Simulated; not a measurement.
# Run report: CH$_{9}$BSi$_{3}$, molecular dynamics (part 1 of 3)

CH$_{9}$BSi$_{3}$, computed with RKS PBE/def2-SVP.

It belongs to a series of runs on one base structure; here: dynamics from the highest image of the converged band. Figures and captions count atoms from 1; the log counts them from 0 in places.

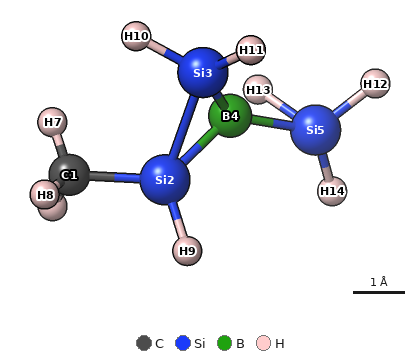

**Figure 1.** The structure as given in the input (ball-and-stick view, seen at a tilt; atoms are numbered from 1 in the order of the input). Bond lengths as drawn: B–Si 1.91 to 1.95 Å, C–H 1.11 Å, C–Si 1.90 Å, H–Si 1.50 to 1.59 Å and Si–Si 2.43 Å.

**Input**
```yaml
crystal:
  periodic: [false, false, false]
  atoms:
    - { symbol: C, position_ang: [-1.691392, 1.744717, 0.701608] }
    - { symbol: Si, position_ang: [-0.966623, 0.008134, 0.470503] }
    - { symbol: Si, position_ang: [1.354568, 0.104375, 1.17822] }
    - { symbol: B, position_ang: [0.638588, -0.451816, -0.535822] }
    - { symbol: Si, position_ang: [1.008253, -1.915839, -1.698358] }
    - { symbol: H, position_ang: [-2.481115, 1.921561, -0.058301] }
    - { symbol: H, position_ang: [-0.914931, 2.525555, 0.584972] }
    - { symbol: H, position_ang: [-2.151692, 1.848158, 1.704802] }
    - { symbol: H, position_ang: [-2.016038, -1.04687, 0.709429] }
    - { symbol: H, position_ang: [1.457166, 1.559414, 1.550642] }
    - { symbol: H, position_ang: [2.266532, -0.730852, 2.03663] }
    - { symbol: H, position_ang: [2.347856, -2.583194, -1.830136] }
    - { symbol: H, position_ang: [1.166533, -0.426587, -2.233446] }
    - { symbol: H, position_ang: [-0.030504, -2.585853, -2.552041] }
basis:
  gaussian: { orbitals: def2-SVP }
hamiltonian:
  xc: pbe
md:
  timestep: 0.5
  n_steps: 200
  ensemble: nve
  temperature: 300.0
  initial_velocities: maxwell_boltzmann
  seed: 11359
```

Run on 2 threads of Intel Xeon (Granite Rapids), 12 GiB of memory available, shared host.

Launched with:
```bash
dft run input.yaml --threads 2 --pin off --max-ram 3072MiB --backend cpu --events-out ev --progress --plain --runs-dir out
```

**The program's output**
```
Engine: dft, x86_64-unknown-linux-gnu
Functional definition: PBE
  parameter kappa = 0.804
  parameter beta = 0.06672455060314922
  exchange = pbe_x(kappa = kappa, mu = beta*pi^2/3)
  correlation = pbe_c(beta = beta)
1422 factors; their error is unknown
mean field evaluation 1: about -25455.9136 eV, gradient 6.1e1 eV
mean field evaluation 2: about -25435.5437 eV, gradient 9.2e1 eV
mean field evaluation 4: about -25466.2789 eV, gradient 9.8e0 eV
mean field evaluation 8: about -25466.6045 eV, gradient 2.5e-1 eV
mean field evaluation 16: about -25466.4945 eV, gradient 8.9e-4 eV
mean field -25466.49451615 eV, -935.8764116584 hartree, gradient 3.8e-5 eV, S^2 0.000000; 0 other end points of the search recorded, 0 dependent functions left out
the calculation of the forces begins
reference -25466.49456068 eV, -935.8764132952 hartree; 31, 31 occupied and 96, 96 virtual orbitals, 1422 factors
md step     0: t =     0.00 fs  T =   300.0 K  F+E_penalty+E_count = -25466.49451615 eV  E_kin = 0.465336 eV  conserved = -25466.02918015 eV  (30 SCF iters)
these checks for a lower state are left out or cut short: starts, cluster_reference, orbital_swaps, neighbouring_geometries, increment
1422 factors; their error is unknown
mean field -25466.48806246 eV, -935.8761744898 hartree, gradient 8.7e-6 eV, S^2 0.000000; 0 other end points of the search recorded, 0 dependent functions left out
the calculation of the forces begins
reference -25466.48810693 eV, -935.8761761239 hartree; 31, 31 occupied and 96, 96 virtual orbitals, 1422 factors
md step     1: t =     0.50 fs  T =   295.9 K  F+E_penalty+E_count = -25466.48806246 eV  E_kin = 0.458980 eV  conserved = -25466.02908203 eV  (32 SCF iters)
[... from here on the SCF iterations and repeated set-up lines of each step are left out, up to the last step ...]
md step     2: t =     1.00 fs  T =   284.6 K  F+E_penalty+E_count = -25466.47029404 eV  E_kin = 0.441453 eV  conserved = -25466.02884138 eV  (32 SCF iters)
md step     3: t =     1.50 fs  T =   268.5 K  F+E_penalty+E_count = -25466.44498057 eV  E_kin = 0.416460 eV  conserved = -25466.02852042 eV  (32 SCF iters)
md step     4: t =     2.00 fs  T =   250.8 K  F+E_penalty+E_count = -25466.41718739 eV  E_kin = 0.388998 eV  conserved = -25466.02818904 eV  (32 SCF iters)
md step     5: t =     2.50 fs  T =   234.8 K  F+E_penalty+E_count = -25466.39216014 eV  E_kin = 0.364247 eV  conserved = -25466.02791353 eV  (32 SCF iters)
md step     6: t =     3.00 fs  T =   223.4 K  F+E_penalty+E_count = -25466.37425815 eV  E_kin = 0.346510 eV  conserved = -25466.02774858 eV  (32 SCF iters)
md step     7: t =     3.50 fs  T =   218.1 K  F+E_penalty+E_count = -25466.36609459 eV  E_kin = 0.338369 eV  conserved = -25466.02772550 eV  (32 SCF iters)
md step     8: t =     4.00 fs  T =   219.3 K  F+E_penalty+E_count = -25466.36804017 eV  E_kin = 0.340193 eV  conserved = -25466.02784702 eV  (32 SCF iters)
md step     9: t =     4.50 fs  T =   225.7 K  F+E_penalty+E_count = -25466.37819497 eV  E_kin = 0.350112 eV  conserved = -25466.02808291 eV  (32 SCF iters)
md step    10: t =     5.00 fs  T =   235.0 K  F+E_penalty+E_count = -25466.39287514 eV  E_kin = 0.364500 eV  conserved = -25466.02837476 eV  (32 SCF iters)
md step    11: t =     5.50 fs  T =   244.3 K  F+E_penalty+E_count = -25466.40754725 eV  E_kin = 0.378902 eV  conserved = -25466.02864543 eV  (32 SCF iters)
md step    12: t =     6.00 fs  T =   250.9 K  F+E_penalty+E_count = -25466.41803391 eV  E_kin = 0.389214 eV  conserved = -25466.02881966 eV  (32 SCF iters)
md step    13: t =     6.50 fs  T =   253.3 K  F+E_penalty+E_count = -25466.42167955 eV  E_kin = 0.392832 eV  conserved = -25466.02884746 eV  (32 SCF iters)
md step    14: t =     7.00 fs  T =   251.0 K  F+E_penalty+E_count = -25466.41809136 eV  E_kin = 0.389361 eV  conserved = -25466.02873029 eV  (32 SCF iters)
md step    15: t =     7.50 fs  T =   245.3 K  F+E_penalty+E_count = -25466.40909194 eV  E_kin = 0.380562 eV  conserved = -25466.02852945 eV  (32 SCF iters)
md step    16: t =     8.00 fs  T =   238.2 K  F+E_penalty+E_count = -25466.39778173 eV  E_kin = 0.369444 eV  conserved = -25466.02833781 eV  (32 SCF iters)
md step    17: t =     8.50 fs  T =   231.4 K  F+E_penalty+E_count = -25466.38709218 eV  E_kin = 0.358854 eV  conserved = -25466.02823853 eV  (32 SCF iters)
md step    18: t =     9.00 fs  T =   225.8 K  F+E_penalty+E_count = -25466.37854683 eV  E_kin = 0.350294 eV  conserved = -25466.02825287 eV  (31 SCF iters)
md step    19: t =     9.50 fs  T =   221.5 K  F+E_penalty+E_count = -25466.37193231 eV  E_kin = 0.343598 eV  conserved = -25466.02833472 eV  (32 SCF iters)
md step    20: t =    10.00 fs  T =   217.6 K  F+E_penalty+E_count = -25466.36597889 eV  E_kin = 0.337572 eV  conserved = -25466.02840704 eV  (32 SCF iters)
md step    21: t =    10.50 fs  T =   213.5 K  F+E_penalty+E_count = -25466.35952133 eV  E_kin = 0.331111 eV  conserved = -25466.02841044 eV  (32 SCF iters)
md step    22: t =    11.00 fs  T =   208.9 K  F+E_penalty+E_count = -25466.35241184 eV  E_kin = 0.324079 eV  conserved = -25466.02833243 eV  (31 SCF iters)
md step    23: t =    11.50 fs  T =   204.7 K  F+E_penalty+E_count = -25466.34575044 eV  E_kin = 0.317548 eV  conserved = -25466.02820228 eV  (31 SCF iters)
md step    24: t =    12.00 fs  T =   202.0 K  F+E_penalty+E_count = -25466.34146785 eV  E_kin = 0.313398 eV  conserved = -25466.02806982 eV  (31 SCF iters)
md step    25: t =    12.50 fs  T =   202.2 K  F+E_penalty+E_count = -25466.34157114 eV  E_kin = 0.313588 eV  conserved = -25466.02798282 eV  (32 SCF iters)
md step    26: t =    13.00 fs  T =   205.9 K  F+E_penalty+E_count = -25466.34739876 eV  E_kin = 0.319425 eV  conserved = -25466.02797387 eV  (32 SCF iters)
md step    27: t =    13.50 fs  T =   213.4 K  F+E_penalty+E_count = -25466.35910979 eV  E_kin = 0.331058 eV  conserved = -25466.02805141 eV  (32 SCF iters)
md step    28: t =    14.00 fs  T =   223.9 K  F+E_penalty+E_count = -25466.37551572 eV  E_kin = 0.347309 eV  conserved = -25466.02820668 eV  (32 SCF iters)
md step    29: t =    14.50 fs  T =   235.8 K  F+E_penalty+E_count = -25466.39422515 eV  E_kin = 0.365813 eV  conserved = -25466.02841228 eV  (32 SCF iters)
md step    30: t =    15.00 fs  T =   247.2 K  F+E_penalty+E_count = -25466.41206149 eV  E_kin = 0.383430 eV  conserved = -25466.02863170 eV  (32 SCF iters)
md step    31: t =    15.50 fs  T =   255.8 K  F+E_penalty+E_count = -25466.42565657 eV  E_kin = 0.396836 eV  conserved = -25466.02882076 eV  (32 SCF iters)
md step    32: t =    16.00 fs  T =   260.0 K  F+E_penalty+E_count = -25466.43215542 eV  E_kin = 0.403222 eV  conserved = -25466.02893372 eV  (32 SCF iters)
md step    33: t =    16.50 fs  T =   258.5 K  F+E_penalty+E_count = -25466.42994454 eV  E_kin = 0.401013 eV  conserved = -25466.02893176 eV  (32 SCF iters)
md step    34: t =    17.00 fs  T =   251.7 K  F+E_penalty+E_count = -25466.41927488 eV  E_kin = 0.390485 eV  conserved = -25466.02879034 eV  (31 SCF iters)
md step    35: t =    17.50 fs  T =   241.2 K  F+E_penalty+E_count = -25466.40259891 eV  E_kin = 0.374079 eV  conserved = -25466.02851962 eV  (30 SCF iters)
md step    36: t =    18.00 fs  T =   229.6 K  F+E_penalty+E_count = -25466.38435499 eV  E_kin = 0.356177 eV  conserved = -25466.02817841 eV  (32 SCF iters)
md step    37: t =    18.50 fs  T =   220.6 K  F+E_penalty+E_count = -25466.37001152 eV  E_kin = 0.342142 eV  conserved = -25466.02786925 eV  (32 SCF iters)
md step    38: t =    19.00 fs  T =   217.1 K  F+E_penalty+E_count = -25466.36446516 eV  E_kin = 0.336761 eV  conserved = -25466.02770414 eV  (31 SCF iters)
md step    39: t =    19.50 fs  T =   220.9 K  F+E_penalty+E_count = -25466.37032027 eV  E_kin = 0.342568 eV  conserved = -25466.02775255 eV  (31 SCF iters)
md step    40: t =    20.00 fs  T =   231.3 K  F+E_penalty+E_count = -25466.38684130 eV  E_kin = 0.358840 eV  conserved = -25466.02800087 eV  (31 SCF iters)
md step    41: t =    20.50 fs  T =   246.1 K  F+E_penalty+E_count = -25466.41016075 eV  E_kin = 0.381803 eV  conserved = -25466.02835740 eV  (31 SCF iters)
md step    42: t =    21.00 fs  T =   261.7 K  F+E_penalty+E_count = -25466.43466588 eV  E_kin = 0.405965 eV  conserved = -25466.02870094 eV  (30 SCF iters)
md step    43: t =    21.50 fs  T =   274.6 K  F+E_penalty+E_count = -25466.45486436 eV  E_kin = 0.425931 eV  conserved = -25466.02893382 eV  (30 SCF iters)
md step    44: t =    22.00 fs  T =   282.3 K  F+E_penalty+E_count = -25466.46691085 eV  E_kin = 0.437897 eV  conserved = -25466.02901432 eV  (31 SCF iters)
md step    45: t =    22.50 fs  T =   283.9 K  F+E_penalty+E_count = -25466.46930916 eV  E_kin = 0.440356 eV  conserved = -25466.02895363 eV  (31 SCF iters)
md step    46: t =    23.00 fs  T =   279.8 K  F+E_penalty+E_count = -25466.46278989 eV  E_kin = 0.433994 eV  conserved = -25466.02879541 eV  (31 SCF iters)
md step    47: t =    23.50 fs  T =   271.5 K  F+E_penalty+E_count = -25466.44965513 eV  E_kin = 0.421059 eV  conserved = -25466.02859663 eV  (31 SCF iters)
md step    48: t =    24.00 fs  T =   260.8 K  F+E_penalty+E_count = -25466.43292216 eV  E_kin = 0.404520 eV  conserved = -25466.02840198 eV  (31 SCF iters)
md step    49: t =    24.50 fs  T =   249.7 K  F+E_penalty+E_count = -25466.41556482 eV  E_kin = 0.387316 eV  conserved = -25466.02824923 eV  (30 SCF iters)
md step    50: t =    25.00 fs  T =   239.7 K  F+E_penalty+E_count = -25466.39994414 eV  E_kin = 0.371788 eV  conserved = -25466.02815587 eV  (31 SCF iters)
md step    51: t =    25.50 fs  T =   231.7 K  F+E_penalty+E_count = -25466.38750644 eV  E_kin = 0.359380 eV  conserved = -25466.02812624 eV  (31 SCF iters)
md step    52: t =    26.00 fs  T =   226.0 K  F+E_penalty+E_count = -25466.37870281 eV  E_kin = 0.350549 eV  conserved = -25466.02815424 eV  (31 SCF iters)
md step    53: t =    26.50 fs  T =   222.3 K  F+E_penalty+E_count = -25466.37309730 eV  E_kin = 0.344875 eV  conserved = -25466.02822238 eV  (32 SCF iters)
md step    54: t =    27.00 fs  T =   220.1 K  F+E_penalty+E_count = -25466.36964910 eV  E_kin = 0.341345 eV  conserved = -25466.02830451 eV  (33 SCF iters)
md step    55: t =    27.50 fs  T =   218.4 K  F+E_penalty+E_count = -25466.36714335 eV  E_kin = 0.338777 eV  conserved = -25466.02836665 eV  (32 SCF iters)
md step    56: t =    28.00 fs  T =   216.8 K  F+E_penalty+E_count = -25466.36471664 eV  E_kin = 0.336339 eV  conserved = -25466.02837781 eV  (32 SCF iters)
md step    57: t =    28.50 fs  T =   215.3 K  F+E_penalty+E_count = -25466.36231165 eV  E_kin = 0.333984 eV  conserved = -25466.02832794 eV  (31 SCF iters)
md step    58: t =    29.00 fs  T =   214.4 K  F+E_penalty+E_count = -25466.36080241 eV  E_kin = 0.332561 eV  conserved = -25466.02824172 eV  (47 SCF iters)
md step    59: t =    29.50 fs  T =   214.9 K  F+E_penalty+E_count = -25466.36157874 eV  E_kin = 0.333401 eV  conserved = -25466.02817814 eV  (32 SCF iters)
md step    60: t =    30.00 fs  T =   217.5 K  F+E_penalty+E_count = -25466.36563519 eV  E_kin = 0.337433 eV  conserved = -25466.02820202 eV  (31 SCF iters)
md step    61: t =    30.50 fs  T =   221.9 K  F+E_penalty+E_count = -25466.37260783 eV  E_kin = 0.344269 eV  conserved = -25466.02833867 eV  (31 SCF iters)
md step    62: t =    31.00 fs  T =   226.8 K  F+E_penalty+E_count = -25466.38040704 eV  E_kin = 0.351859 eV  conserved = -25466.02854848 eV  (31 SCF iters)
md step    63: t =    31.50 fs  T =   230.2 K  F+E_penalty+E_count = -25466.38581982 eV  E_kin = 0.357077 eV  conserved = -25466.02874327 eV  (31 SCF iters)
md step    64: t =    32.00 fs  T =   230.2 K  F+E_penalty+E_count = -25466.38584766 eV  E_kin = 0.357013 eV  conserved = -25466.02883433 eV  (31 SCF iters)
md step    65: t =    32.50 fs  T =   225.8 K  F+E_penalty+E_count = -25466.37907561 eV  E_kin = 0.350302 eV  conserved = -25466.02877378 eV  (31 SCF iters)
md step    66: t =    33.00 fs  T =   217.8 K  F+E_penalty+E_count = -25466.36640707 eV  E_kin = 0.337832 eV  conserved = -25466.02857482 eV  (31 SCF iters)
md step    67: t =    33.50 fs  T =   208.0 K  F+E_penalty+E_count = -25466.35088192 eV  E_kin = 0.322583 eV  conserved = -25466.02829881 eV  (31 SCF iters)
md step    68: t =    34.00 fs  T =   199.0 K  F+E_penalty+E_count = -25466.33675271 eV  E_kin = 0.308726 eV  conserved = -25466.02802683 eV  (31 SCF iters)
md step    69: t =    34.50 fs  T =   193.7 K  F+E_penalty+E_count = -25466.32823454 eV  E_kin = 0.300403 eV  conserved = -25466.02783155 eV  (33 SCF iters)
md step    70: t =    35.00 fs  T =   193.8 K  F+E_penalty+E_count = -25466.32836261 eV  E_kin = 0.300604 eV  conserved = -25466.02775886 eV  (32 SCF iters)
md step    71: t =    35.50 fs  T =   200.1 K  F+E_penalty+E_count = -25466.33826346 eV  E_kin = 0.310444 eV  conserved = -25466.02781951 eV  (32 SCF iters)
md step    72: t =    36.00 fs  T =   212.1 K  F+E_penalty+E_count = -25466.35696787 eV  E_kin = 0.328975 eV  conserved = -25466.02799261 eV  (33 SCF iters)
md step    73: t =    36.50 fs  T =   227.9 K  F+E_penalty+E_count = -25466.38171867 eV  E_kin = 0.353481 eV  conserved = -25466.02823772 eV  (33 SCF iters)
md step    74: t =    37.00 fs  T =   245.1 K  F+E_penalty+E_count = -25466.40860954 eV  E_kin = 0.380105 eV  conserved = -25466.02850484 eV  (33 SCF iters)
md step    75: t =    37.50 fs  T =   260.9 K  F+E_penalty+E_count = -25466.43337967 eV  E_kin = 0.404635 eV  conserved = -25466.02874466 eV  (33 SCF iters)
md step    76: t =    38.00 fs  T =   272.9 K  F+E_penalty+E_count = -25466.45221897 eV  E_kin = 0.423307 eV  conserved = -25466.02891227 eV  (32 SCF iters)
md step    77: t =    38.50 fs  T =   279.5 K  F+E_penalty+E_count = -25466.46250123 eV  E_kin = 0.433530 eV  conserved = -25466.02897150 eV  (31 SCF iters)
md step    78: t =    39.00 fs  T =   280.1 K  F+E_penalty+E_count = -25466.46336063 eV  E_kin = 0.434457 eV  conserved = -25466.02890392 eV  (32 SCF iters)
md step    79: t =    39.50 fs  T =   275.4 K  F+E_penalty+E_count = -25466.45596692 eV  E_kin = 0.427248 eV  conserved = -25466.02871912 eV  (32 SCF iters)
md step    80: t =    40.00 fs  T =   267.5 K  F+E_penalty+E_count = -25466.44331755 eV  E_kin = 0.414850 eV  conserved = -25466.02846754 eV  (32 SCF iters)
md step    81: t =    40.50 fs  T =   258.7 K  F+E_penalty+E_count = -25466.42942808 eV  E_kin = 0.401198 eV  conserved = -25466.02823002 eV  (32 SCF iters)
md step    82: t =    41.00 fs  T =   251.4 K  F+E_penalty+E_count = -25466.41809064 eV  E_kin = 0.390008 eV  conserved = -25466.02808218 eV  (32 SCF iters)
md step    83: t =    41.50 fs  T =   247.3 K  F+E_penalty+E_count = -25466.41170522 eV  E_kin = 0.383646 eV  conserved = -25466.02805880 eV  (32 SCF iters)
md step    84: t =    42.00 fs  T =   246.7 K  F+E_penalty+E_count = -25466.41075046 eV  E_kin = 0.382616 eV  conserved = -25466.02813471 eV  (32 SCF iters)
md step    85: t =    42.50 fs  T =   248.8 K  F+E_penalty+E_count = -25466.41414806 eV  E_kin = 0.385903 eV  conserved = -25466.02824465 eV  (32 SCF iters)
md step    86: t =    43.00 fs  T =   252.7 K  F+E_penalty+E_count = -25466.42023135 eV  E_kin = 0.391905 eV  conserved = -25466.02832630 eV  (32 SCF iters)
md step    87: t =    43.50 fs  T =   257.5 K  F+E_penalty+E_count = -25466.42771035 eV  E_kin = 0.399361 eV  conserved = -25466.02834983 eV  (32 SCF iters)
md step    88: t =    44.00 fs  T =   262.9 K  F+E_penalty+E_count = -25466.43615410 eV  E_kin = 0.407830 eV  conserved = -25466.02832427 eV  (31 SCF iters)
```

The PBE/def2-SVP dynamics run behind this (14 atoms in its input) took 4.4 min of wall time on 2 threads of Intel Xeon 6975P-C (Granite Rapids). The machine was shared, so the time is rough. The program was a development build.
